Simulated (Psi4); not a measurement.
Property calculation of CHFNSi (part 1 of 2)

- system: CHFNSi, multiplicity 2, SMILES N#C[SiH]F
- method: OMP2/3-21G, UHF (Psi4 1.11)

The geometry comes from this level: PBE0-D4/def2-TZVP.

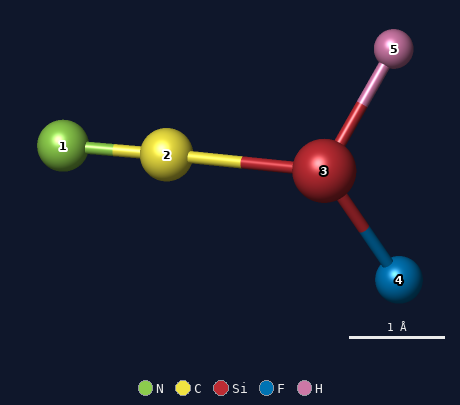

Figure 1. The input geometry (ball-and-stick view, seen at a tilt; atoms are numbered from 1 in the order of the input).

### Key numbers

```csv
quantity,value
outcome,converged
total energy,−479.076635 hartree
SCF energy,−478.697448 hartree
MP2 energy,−479.061772 hartree
correlation energy,−0.379187 hartree
basis functions,42
⟨S²⟩,0.820
hardware,"1 thread of Intel Xeon @ 2.90GHz (Ice Lake), 192 GiB of memory available, shared host"
wall time,9.3 s
peak memory,0.2 GiB
```

### Input file (chfnsi.py)
```python
import psi4

psi4.set_memory(1600000000)
psi4.set_num_threads(1)
psi4.set_output_file('psi4.out', False)

with open('chfnsi.xyz') as f:
    atoms = ''.join(f.readlines()[2:])
geom = psi4.geometry('0 2\n' + atoms + '')

psi4.set_options({
    'basis': '3-21G',
    'reference': 'uhf',
    'mp2_type': 'conv',
})

e_tot, wfn = psi4.energy('omp2', return_wfn=True)
psi4.oeprop(wfn, 'MULTIPOLE(3)', 'MAYER_INDICES', 'ESP_AT_NUCLEI', 'LOWDIN_CHARGES', title='OMP2')
print('E =', round(e_tot, 9))
```

### File chfnsi.xyz
```
5
CHFNSi
N      1.347400    -1.164000     1.391300
C      0.713800    -0.590000     0.616200
Si    -0.146100     0.297600    -0.743500
F     -1.590300    -0.347100    -0.917700
H     -0.274900     1.730000    -0.387600
```

Launched with:
```bash
python chfnsi.py
```

### The program's output
```
Psi4 1.11 release

   => Loading Basis Set <=

    Name: 3-21G
    Role: ORBITAL
    Keyword: BASIS

         ---------------------------------------------------------
                                   SCF
                              UHF Reference
                        1 Threads,   1525 MiB Core
         ---------------------------------------------------------

  ==> Geometry <==

    Molecular point group: c1
    Full point group: C1

    Geometry (in Angstrom), charge = 0, multiplicity = 2:

       Center              X                  Y                   Z               Mass
    ------------   -----------------  -----------------  -----------------  -----------------
         N            1.443962547199    -0.894970836370     1.550105709956    14.003074004430
         C            0.810362547199    -0.320970836370     0.775005709956    12.000000000000
         SI          -0.049537452801     0.566629163630    -0.584694290044    27.976926534650
         F           -1.493737452801    -0.078070836370    -0.758894290044    18.998403162730
         H           -0.178337452801     1.999029163630    -0.228794290044     1.007825032230

  Running in c1 symmetry.

  Rotational constants: A =      0.72231  B =      0.11665  C =      0.10200 [cm^-1]
  Rotational constants: A =  21654.16543  B =   3497.17110  C =   3057.91413 [MHz]
  Nuclear repulsion =  130.764801251187777

  Charge       = 0
  Multiplicity = 2
  Electrons    = 37
  Nalpha       = 19
  Nbeta        = 18

  ==> Algorithm <==

  SCF Algorithm Type is PK.
  DIIS enabled.
  MOM disabled.
  Fractional occupation disabled.
  Guess Type is SAD.
  Energy threshold   = 1.00e-08
  Density threshold  = 1.00e-08
  Integral threshold = 1.00e-12

  ==> Primary Basis <==

  Basis Set: 3-21G
    Blend: 3-21G
    Number of shells: 24
    Number of basis functions: 42
    Number of Cartesian functions: 42
    Spherical Harmonics?: false
    Max angular momentum: 1

  ==> Integral Setup <==

  Using in-core PK algorithm.
   Calculation information:
      Number of atoms:                   5
      Number of AO shells:              24
      Number of primitives:             45
      Number of atomic orbitals:        42
      Number of basis functions:        42

      Integral cutoff                 1.00e-12
      Number of threads:                 1

  Performing in-core PK
  Using 816312 doubles for integral storage.
  We computed 37766 shell quartets total.
  Whereas there are 45150 unique shell quartets.

  ==> DiskJK: Disk-Based J/K Matrices <==

    J tasked:                  Yes
    K tasked:                  Yes
    wK tasked:                  No
    Memory [MiB]:             1144
    Schwarz Cutoff:          1E-12

  Minimum eigenvalue in the overlap matrix is 1.3002669274E-02.
  Reciprocal condition number of the overlap matrix is 3.8438737663E-03.
    Using symmetric orthogonalization.

  ==> Pre-Iterations <==

  SCF Guess: Superposition of Atomic Densities via on-the-fly atomic UHF (no occupation information).

   -------------------------
    Irrep   Nso     Nmo
   -------------------------
     A         42      42
   -------------------------
    Total      42      42
   -------------------------

  ==> Iterations <==

                        Total Energy        Delta E     RMS |[F,P]|

   @UHF iter SAD:  -477.48022878302413   -4.77480e+02   0.00000e+00
   @UHF iter   1:  -478.59982645093146   -1.11960e+00   9.39235e-03 DIIS/ADIIS
   @UHF iter   2:  -478.65198720154365   -5.21608e-02   7.84518e-03 DIIS/ADIIS
   @UHF iter   3:  -478.69359194328013   -4.16047e-02   1.23307e-03 DIIS/ADIIS
   @UHF iter   4:  -478.69613318117541   -2.54124e-03   6.30081e-04 DIIS/ADIIS
   @UHF iter   5:  -478.69677236058214   -6.39179e-04   1.73504e-04 DIIS/ADIIS
   @UHF iter   6:  -478.69688275306157   -1.10392e-04   1.08617e-04 DIIS/ADIIS
   @UHF iter   7:  -478.69693815143125   -5.53984e-05   9.01503e-05 DIIS
   @UHF iter   8:  -478.69701297280670   -7.48214e-05   8.17343e-05 DIIS
   @UHF iter   9:  -478.69713774875100   -1.24776e-04   7.06460e-05 DIIS
   @UHF iter  10:  -478.69732062061678   -1.82872e-04   5.07203e-05 DIIS
   @UHF iter  11:  -478.69739486694465   -7.42463e-05   3.65533e-05 DIIS
   @UHF iter  12:  -478.69743644039158   -4.15734e-05   2.07592e-05 DIIS
   @UHF iter  13:  -478.69744629952174   -9.85913e-06   9.25406e-06 DIIS
   @UHF iter  14:  -478.69744771978139   -1.42026e-06   3.65071e-06 DIIS
   @UHF iter  15:  -478.69744780009813   -8.03167e-08   1.48049e-06 DIIS
   @UHF iter  16:  -478.69744782659558   -2.64974e-08   4.97705e-07 DIIS
   @UHF iter  17:  -478.69744782741338   -8.17806e-10   1.95849e-07 DIIS
   @UHF iter  18:  -478.69744782770022   -2.86832e-10   7.74976e-08 DIIS
   @UHF iter  19:  -478.69744782772580   -2.55795e-11   3.78363e-08 DIIS
   @UHF iter  20:  -478.69744782773120   -5.40012e-12   2.37652e-08 DIIS
   @UHF iter  21:  -478.69744782773444   -3.24007e-12   1.34452e-08 DIIS
   @UHF iter  22:  -478.69744782773569   -1.25056e-12   7.00194e-09 DIIS
  Energy and wave function converged.

  ==> Post-Iterations <==

   @Spin Contamination Metric:   7.006329342E-02
   @S^2 Expected:                7.500000000E-01
   @S^2 Observed:                8.200632934E-01
   @S   Expected:                5.000000000E-01
   @S   Observed:                5.000000000E-01

    Orbital Energies [Eh]
    ---------------------

    Alpha Occupied:

       1A    -68.411110     2A    -26.161513     3A    -15.542776
       4A    -11.216825     5A     -6.212236     6A     -4.313496
       7A     -4.305202     8A     -4.304900     9A     -1.593514
      10A     -1.273656    11A     -0.833750    12A     -0.698569
      13A     -0.675775    14A     -0.657384    15A     -0.600953
      16A     -0.551438    17A     -0.520788    18A     -0.505130
      19A     -0.380253

    Alpha Virtual:

      20A      0.096368    21A      0.146045    22A      0.207733
      23A      0.264860    24A      0.299713    25A      0.343289
      26A      0.421791    27A      0.434425    28A      0.589851
      29A      0.831607    30A      1.010244    31A      1.024029
      32A      1.162178    33A      1.292717    34A      1.441815
      35A      1.452279    36A      1.464234    37A      1.693227
      38A      2.269825    39A      2.287917    40A      2.418870
      41A      2.983733    42A      3.730354

    Beta Occupied:

       1A    -68.404542     2A    -26.157748     3A    -15.529842
       4A    -11.224948     5A     -6.201686     6A     -4.300930
       7A     -4.299917     8A     -4.290747     9A     -1.583076
      10A     -1.250853    11A     -0.809553    12A     -0.691319
      13A     -0.656538    14A     -0.638424    15A     -0.575883
      16A     -0.533794    17A     -0.493384    18A     -0.489530

    Beta Virtual:

      19A      0.004935    20A      0.126005    21A      0.184688
      22A      0.225774    23A      0.275280    24A      0.317811
      25A      0.349086    26A      0.443559    27A      0.494440
      28A      0.609877    29A      0.842307    30A      0.984874
      31A      1.003214    32A      1.166282    33A      1.306573
      34A      1.471068    35A      1.481469    36A      1.487231
      37A      1.686186    38A      2.282982    39A      2.295381
      40A      2.423253    41A      3.000584    42A      3.738182

    Final Occupation by Irrep:
              A
    DOCC [    18 ]
    SOCC [     1 ]
    NA   [    19 ]
    NB   [    18 ]

  @UHF Final Energy:  -478.69744782773569

   => Energetics <=

    Nuclear Repulsion Energy =            130.7648012511877766
    One-Electron Energy =                -922.0325157673203194
    Two-Electron Energy =                 312.5702666883968277
    Total Energy =                       -478.6974478277356866

  UHF NO Occupations:
  HONO-2 :   17  A 1.9893244
  HONO-1 :   18  A 1.9767090
  HONO-0 :   19  A 1.0000000
  LUNO+0 :   20  A 0.0232910
  LUNO+1 :   21  A 0.0106756
  LUNO+2 :   22  A 0.0007327
  LUNO+3 :   23  A 0.0003132

Computation Completed

Properties will be evaluated at   0.000000,   0.000000,   0.000000 [a0]

Properties computed using the SCF density matrix

 Multipole Moments:

 ------------------------------------------------------------------------------------
     Multipole            Electronic (a.u.)      Nuclear  (a.u.)        Total (a.u.)
 ------------------------------------------------------------------------------------

 L = 1.  Multiply by 2.5417464519 to convert [e a0] to [Debye]
 Dipole X            :         -1.1300473            1.2366637            0.1066164
 Dipole Y            :         -1.1263696            1.9626300            0.8362603
 Dipole Z            :         -1.3710791            0.4841691           -0.8869100
 Magnitude           :                                                    1.2236453

 ------------------------------------------------------------------------------------

	total time  =          1 seconds =       0.02 minutes
 MINTS: Wrapper to libmints.

   Calculation information:
      Number of threads:                 1
      Number of atoms:                   5
      Number of AO shells:              24
      Number of SO shells:              24
      Number of primitives:             45
      Number of atomic orbitals:        42
      Number of basis functions:        42

      Number of irreps:                  1
      Integral cutoff                 1.00e-12
      Number of functions per irrep: [  42 ]

 OEINTS: Overlap, kinetic, potential, dipole, and quadrupole integrals
         stored in file 35.

      Computing two-electron integrals...done
      Computed 349134 non-zero two-electron integrals.
        Stored in file 33.

  Module OCC Options:
  ----------------------------------------------------------------------------
  ACTIVE                        => (empty)
  BASIS_RELATIVISTIC            => (empty)
  BENCH                         => (empty)
  CACHELEVEL                    => (empty)
  CCL_ENERGY                    => (empty)
  CC_MAXITER                    => (empty)
  CC_TYPE                       => (empty)
  CEPA_OS_SCALE                 => (empty)
  CEPA_SOS_SCALE                => (empty)
  CEPA_SS_SCALE                 => (empty)
  CEPA_TYPE                     => (empty)
  CI_TYPE                       => (empty)
  CUBEPROP_BASIS_FUNCTIONS      => (empty)
  CUBEPROP_FILEPATH             => (empty)
  CUBEPROP_ISOCONTOUR_THRESHOLD => (empty)
  CUBEPROP_ORBITALS             => (empty)
  CUBEPROP_TASKS                => (empty)
  CUBIC_BASIS_TOLERANCE         => (empty)
  CUBIC_BLOCK_MAX_POINTS        => (empty)
  CUBIC_GRID_OVERAGE            => (empty)
  CUBIC_GRID_SPACING            => (empty)
  CUTOFF                        => (empty)
  DDX                           => (empty)
  DEBUG                         => (empty)
  DERTYPE                       => (empty)
  DF_BASIS_CC                   => (empty)
  DIE_IF_NOT_CONVERGED          => (empty)
  DIIS_MAX_VECS                 => (empty)
  DIIS_MIN_VECS                 => (empty)
  DKH_ORDER                     => (empty)
  DOCC                          => (empty)
  DO_DIIS                       => (empty)
  DO_LEVEL_SHIFT                => (empty)
  DO_SCS                        => (empty)
  DO_SOS                        => (empty)
  E3_SCALE                      => (empty)
  EA_POLES                      => (empty)
  EKT_EA                        => (empty)
  EKT_IP                        => (empty)
  EP_EA_POLES                   => (empty)
  EP_IP_POLES                   => (empty)
  EP_MAXITER                    => (empty)
  EXTERNAL_POTENTIAL_SYMMETRY   => (empty)
  E_CONVERGENCE                 => 1e-06           !
  FREEZE_CORE                   => (empty)
  FREEZE_CORE_POLICY            => (empty)
  FROZEN_DOCC                   => (empty)
  FROZEN_UOCC                   => (empty)
  INTEGRAL_PACKAGE              => (empty)
  IP_POLES                      => (empty)
  LEVEL_SHIFT                   => (empty)
  LITERAL_CFOUR                 => (empty)
  LS_THC_BASIS_TOLERANCE        => (empty)
  LS_THC_DF                     => (empty)
  LS_THC_PRUNING_SCHEME         => (empty)
  LS_THC_RADIAL_POINTS          => (empty)
  LS_THC_SPHERICAL_POINTS       => (empty)
  LS_THC_S_EPSILON              => (empty)
  LS_THC_WEIGHTS_TOLERANCE      => (empty)
  MAT_NUM_COLUMN_PRINT          => (empty)
  MAX_MOGRAD_CONVERGENCE        => (empty)
  MAX_RADIAL_MOMENT             => (empty)
  MBIS_D_CONVERGENCE            => (empty)
  MBIS_MAXITER                  => (empty)
  MBIS_PRUNING_SCHEME           => (empty)
  MBIS_RADIAL_POINTS            => (empty)
  MBIS_SPHERICAL_POINTS         => (empty)
  MOGRAD_DAMPING                => (empty)
  MOLDEN_WITH_VIRTUAL           => (empty)
  MO_MAXITER                    => (empty)
  MO_READ                       => (empty)
  MO_STEP_MAX                   => (empty)
  MO_WRITE                      => (empty)
  MP2_OS_SCALE                  => (empty)
  MP2_SOS_SCALE                 => (empty)
  MP2_SOS_SCALE2                => (empty)
  MP2_SS_SCALE                  => (empty)
  MP2_TYPE                      => CONV            !
```
